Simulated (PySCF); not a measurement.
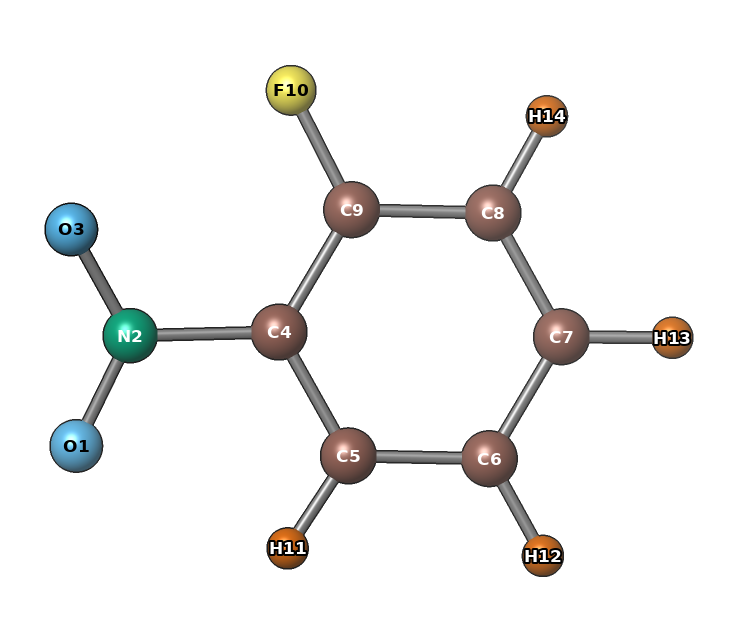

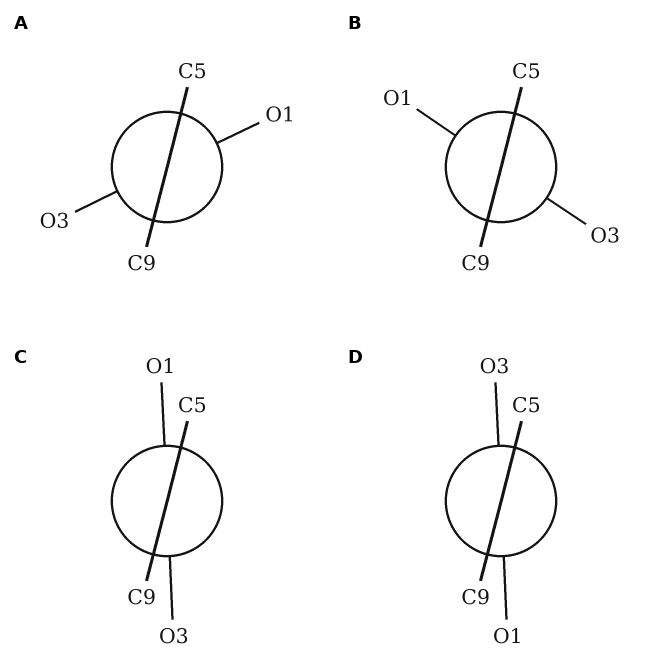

Depth is shown by fading: the farther an atom, the more it takes the colour of the background. Bonds that would overlap in a projection are set slightly apart. The geometry was computed by an optimisation with PBE0-D3(BJ)/def2-SVP. No frequency run is at hand to confirm it as a minimum.

**Which Newman projection shows the view along C4–N2, with C4 in front?**

C. The torsion angle C5–C4–N2–O1 is −10°, synperiplanar (eclipsed).

Cost: the PBE0-D3(BJ)/def2-SVP geometry optimisation behind this (14 atoms in its input) took 2.2 min on one thread of Arm Neoverse V2, with a peak memory of 0.64 GiB. The host was shared with other jobs, which can slow a run.
